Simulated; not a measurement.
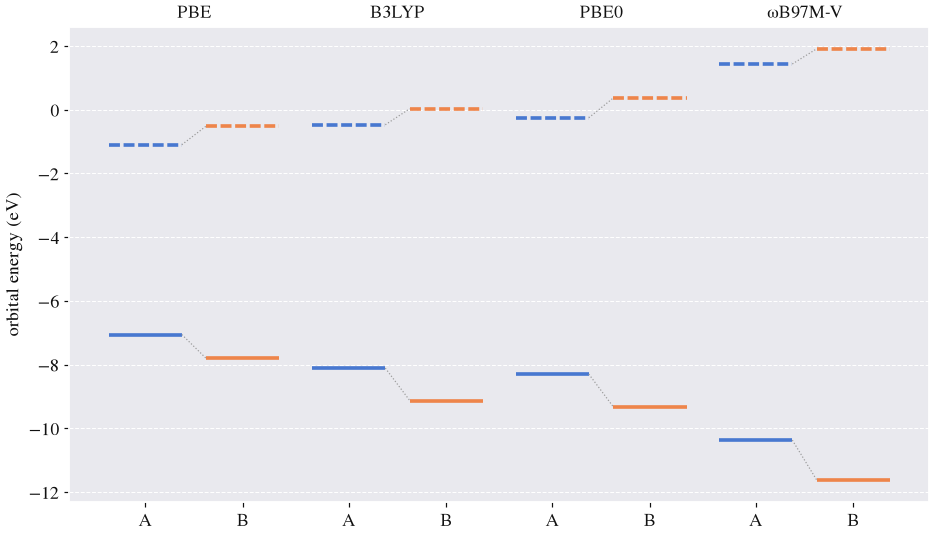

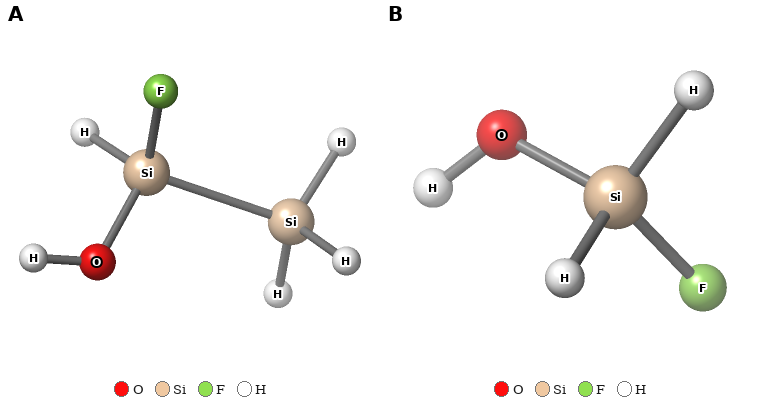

One change: A, Si₂H₅OF (SMILES O[Si@@H](F)[SiH3]), becomes B, SiH₃OF (SMILES O[SiH2]F). SiH₃ on Si is replaced by H. HOMO (solid) and LUMO (dashed) computed in def2-TZVPP at PBE0-D4/def2-TZVP geometries, both minima by their frequencies, gas phase. Empty levels above zero depend strongly on the basis.

### What does the change do to HOMO and LUMO?

PBE: the HOMO falls by 0.75 eV, the LUMO rises by 0.59 eV, and the separation goes from 5.96 to 7.30 eV. B3LYP: the HOMO falls by 1.02 eV, the LUMO rises by 0.50 eV, and the separation goes from 7.64 to 9.16 eV. PBE0: the HOMO falls by 1.03 eV, the LUMO rises by 0.62 eV, and the separation goes from 8.05 to 9.69 eV. ωB97M-V: the HOMO falls by 1.25 eV, the LUMO rises by 0.48 eV, and the separation goes from 11.81 to 13.54 eV.

### Do the functionals agree on the effect?

They agree on the direction for both levels; the HOMO shift lies between −1.25 and −0.75 eV and the LUMO shift between 0.48 and 0.62 eV, while the separations themselves differ by up to 6.2 eV between functionals.
